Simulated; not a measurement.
# Pair distribution of amorphous silicon

Amorphous silicon at 2.28 g/cm³. 121 atoms were held at 3000 K as a melt, then quenched to 300 K at 60 K/ps, with the modified Tersoff potential of Kumagai and co-workers (2007). After that cell and atoms were relaxed with PBE. g(r) compares the number of pairs at each distance with that of a uniform spread of atoms, here smoothed by 0.05 Å.

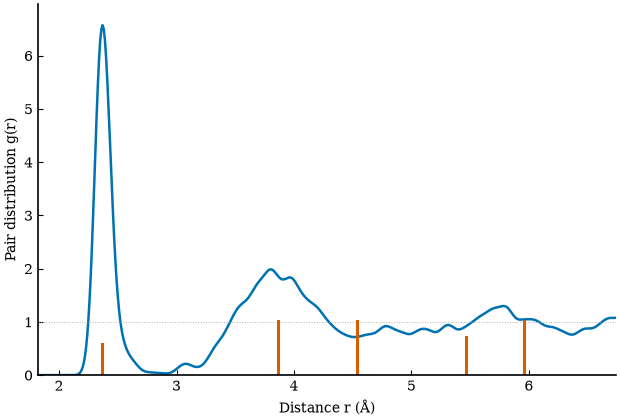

g(r) of Si–Si peaks at 2.4 Å. Counted to 2.9 Å, a Si atom has 4.1 Si neighbours on average. Bars mark the neighbour shells that the diamond structure has at this density, taller where they hold more atoms. The second peak, at 3.8 Å, stands near the second shell but is broad; the third shell, at 4.5 Å, has no peak of its own. The curves end at 6.7 Å, half the width of the periodic box.

Unless a measurement is named, the values are calculated.

Run time: 12 min on 8 threads of Arm Neoverse N1, shared host (cell relaxation, PBE, Si, 121 atoms, k-mesh 1×1×1, cutoff 420 eV).
